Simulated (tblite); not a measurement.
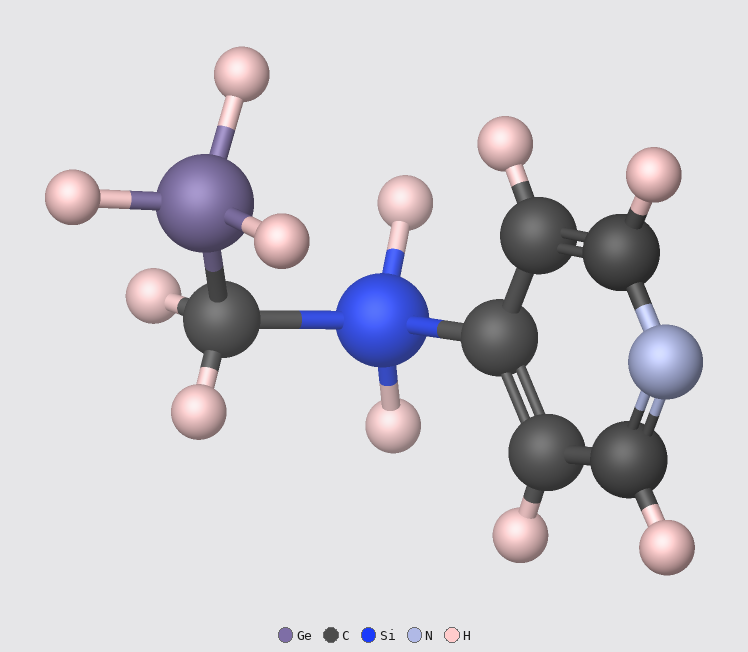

Computed geometry: GFN2-xTB optimisation. A GFN2-xTB frequency run at this geometry shows a minimum.

Draw it as a skeletal formula.

SMILES: [GeH3][CH2][SiH2]c1ccncc1

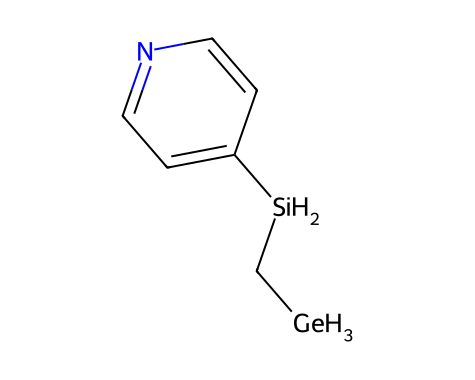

Run time: the GFN2-xTB harmonic vibrations run behind this (20 atoms in its input) took 0.85 s of wall time on one thread of Arm Neoverse V2, with a peak memory of 0.18 GiB. The host was shared with other jobs.
